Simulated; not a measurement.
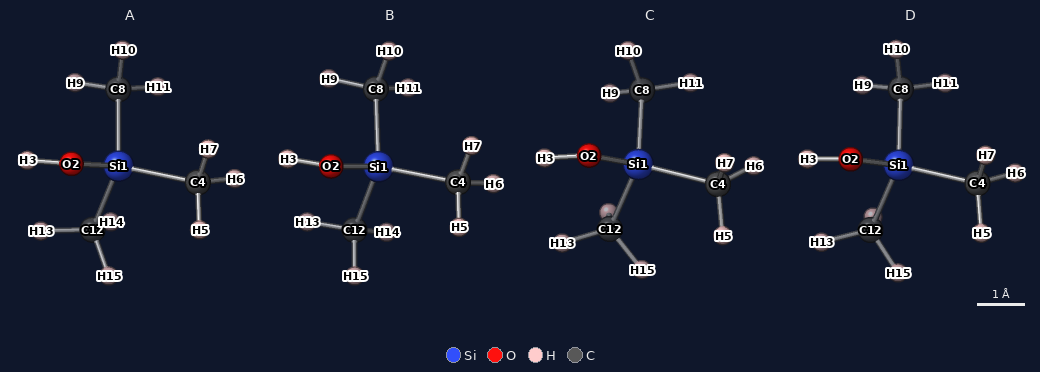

4 geometries from one relaxation of C3H10OSi, in shuffled order. The picture is a ball-and-stick view, seen at a tilt.

The run prepares the start of a later molecular dynamics calculation, from a guessed geometry.

All numbers below come from an electronic-structure code, RKS PBE0/def2-SVP. Settings: no spin polarisation; force threshold 0.02 eV/Å; at most 40 steps.

Order the frames from highest to lowest energy.

C, D, A, B. They are steps 0, 2, 4, 10, at +6.88 kcal/mol, +2.42 kcal/mol, +0.85 kcal/mol relative to the last. After 9 accepted moves (10 points after the start) the energy has fallen by 6.88 kcal/mol. The largest force component goes from 2 to 0.0035 eV/Å. The line search rejected the trial step at point 9 of the run, counted from 0. The forces were under the threshold at step 7 (counted from 0), but the run went on from there. H13 moves most after the best rigid fit: 0.96 Å. By element the largest moves are H 0.96 Å, O 0.24 Å, C 0.16 Å, Si 0.06 Å. Among the contacts that change: O2–H3 1.010 → 0.961 Å, Si1–C12 1.869 → 1.880 Å, C12–H13 1.110 → 1.102 Å. Bond angles that change, for instance: Si1–O2–H3 109.5° → 116.3°, O2–Si1–C4 109.4° → 104.8°, Si1–C8–H9 109.5° → 111.7°. Among other motions, groups turn about Si1–C12 by about 50°, Si1–C8 by about 35°, Si1–C4 by about 30°. Cost: 22 s on 4 threads of Arm Neoverse V1, on a shared host, peak memory 0.31 GiB.
